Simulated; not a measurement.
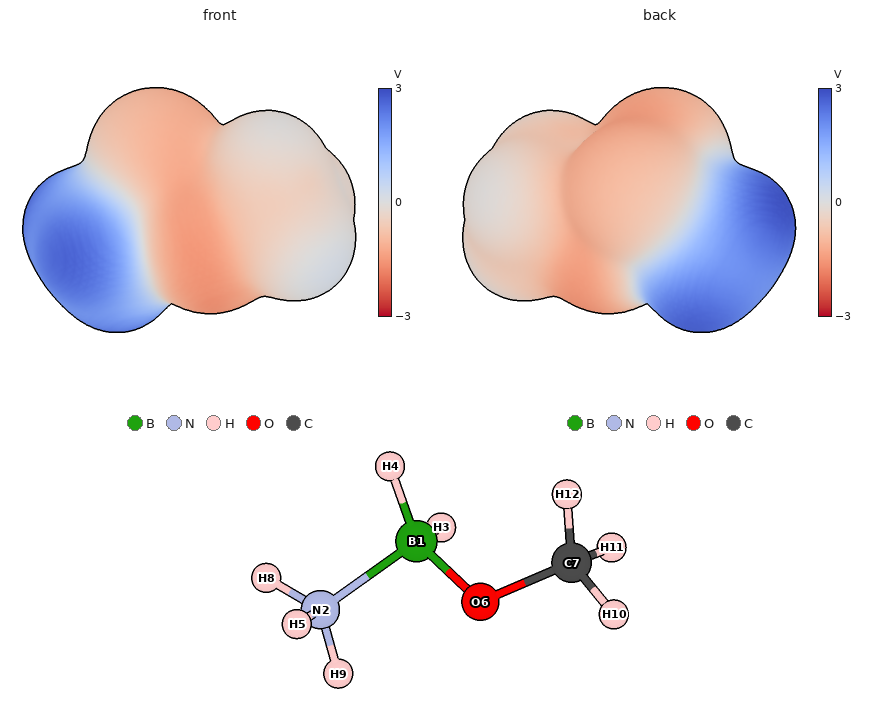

Figure. CH8BNO. The molecular electrostatic potential painted on the density surface at 0.002 e/bohr³, seen from the front and from behind; red is negative and blue positive. The bare structure is drawn below in the same view.

The product side of a reaction path; geometry: PBE0-D4/def2-TZVP.

All numbers below come from RKS PBE0-D4/def2-TZVPP.

The calculation's input:

```
crystal:
  periodic: [false, false, false]
  atoms:
    - {symbol: B, position_ang: [-0.548396, -0.315933, 0.101808]}
    - {symbol: N, position_ang: [-0.018343, -1.263301, 1.317012]}
    - {symbol: H, position_ang: [-0.914370, -1.085860, -0.778197]}
    - {symbol: H, position_ang: [-1.477694, 0.330408, 0.570642]}
    - {symbol: H, position_ang: [0.309125, -0.676775, 2.079122]}
    - {symbol: O, position_ang: [0.642887, 0.438508, -0.192983]}
    - {symbol: C, position_ang: [0.516918, 1.370170, -1.220381]}
    - {symbol: H, position_ang: [-0.743934, -1.882879, 1.659862]}
    - {symbol: H, position_ang: [0.767544, -1.817080, 0.988659]}
    - {symbol: H, position_ang: [1.473990, 1.881158, -1.358214]}
    - {symbol: H, position_ang: [0.240658, 0.893875, -2.172948]}
    - {symbol: H, position_ang: [-0.248384, 2.127609, -0.994183]}
basis:
  gaussian: {orbitals: def2-TZVPP}
hamiltonian: {xc: pbe0, dispersion: d4}
output: {orbitals: {seedname: orbitals}}
```

Run with:

```sh
dft run in.yaml --threads 4 --pin off --events-out ev --progress --plain --max-ram 9574MiB
```

Where is the surface potential most negative and most positive?

Answer. The most negative region (about −1.6 V, or −37 kcal/mol for a unit charge) lies over O6, the most positive (about +2.8 V, or +65 kcal/mol for a unit charge) over H8. O6 is a likely acceptor of a hydrogen bond.

Timing: the PBE0-D4/def2-TZVPP run behind this (12 atoms in its input) took 3.6 s (wall time) on 4 threads of Intel Xeon at 2.5 GHz. The host was shared with other jobs. The program was a development build.
